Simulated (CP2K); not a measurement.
2-carboxyfuran has these distinct O atoms: O1 (bonded to C), O3 (bonded to C and H) and O8 (bonded to 2 C).

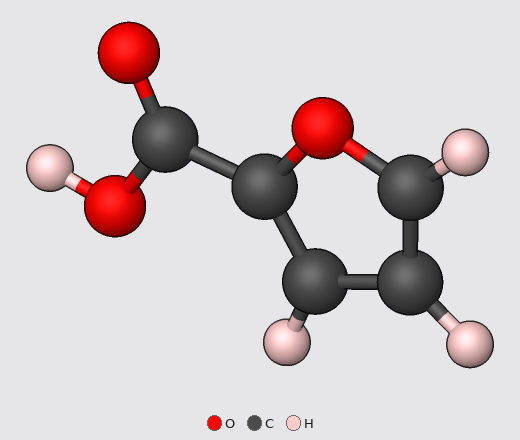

The molecule (oxygen red, carbon dark grey, hydrogen pink).

```xyz
12

O     2.2506   -0.7209    1.3800
C     1.7146   -0.2362    0.3970
O     2.4276    0.2546   -0.6689
C     0.2797   -0.0930    0.1742
C    -0.4609    0.4167   -0.8674
C    -1.8279    0.2834   -0.4952
C    -1.8280   -0.2981    0.7472
O    -0.5546   -0.5368    1.1766
H     3.3657    0.1197   -0.4229
H    -0.0548    0.8300   -1.7835
H    -2.6993    0.5784   -1.0686
H    -2.6128   -0.5978    1.4314
```

Their partial O K spectra (CP2K XAS_TDP, all-electron GAPW, PBEh(45%), aug-cc-pVDZ, TDA, GW2X-corrected core level, no relativity) are given in random order, each times the number of alike atoms.

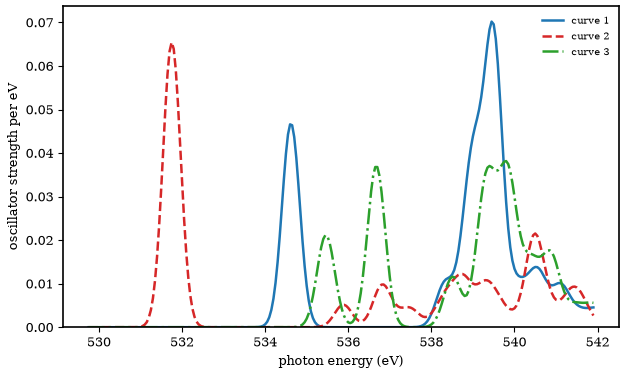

Gaussian full width 0.5 eV, oscillator strength per eV, alike atoms added, rows of zeros left out.

Q: Which curve belongs to which atom?

Curve 1: O8 (bonded to 2 C), leading line at 534.62 eV (f = 0.025 an atom), ionisation energy 540.02 eV, term value 5.40 eV. Curve 2: O1 (bonded to C), leading line at 531.75 eV (f = 0.035 an atom), ionisation energy 537.68 eV, term value 5.93 eV. Curve 3: O3 (bonded to C and H), leading line at 535.46 eV (f = 0.011 an atom), ionisation energy 539.80 eV, term value 4.34 eV. The leading line of an atom is its first one with 35 % of the strongest within 2.5 eV of its lowest line over the strength cut. A line lies at the core ionisation energy, which rises as an atom loses charge to its neighbours or to a π system, less the term value, which is large for a low π* or σ* orbital with weight on that atom.

Run time: 67 s on 2 threads of Arm Neoverse N1, shared host (CP2K, core-level spectrum, PBEh(45%), all-electron, C5H4O3, 12 atoms, basis aug-cc-pVDZ).

[Banner, clock and machine lines of the logs are left out without a mark of their own.]

[Logs are printed without paths, hosts, clocks, repeated set-up lines and the standing remarks that a program may print on its own settings, such as how far it seeks lower states.]

[Hosts, paths, dates, database ids (printed as entryN), source tags and the programs' standing remarks are cut or masked in the printed files.]
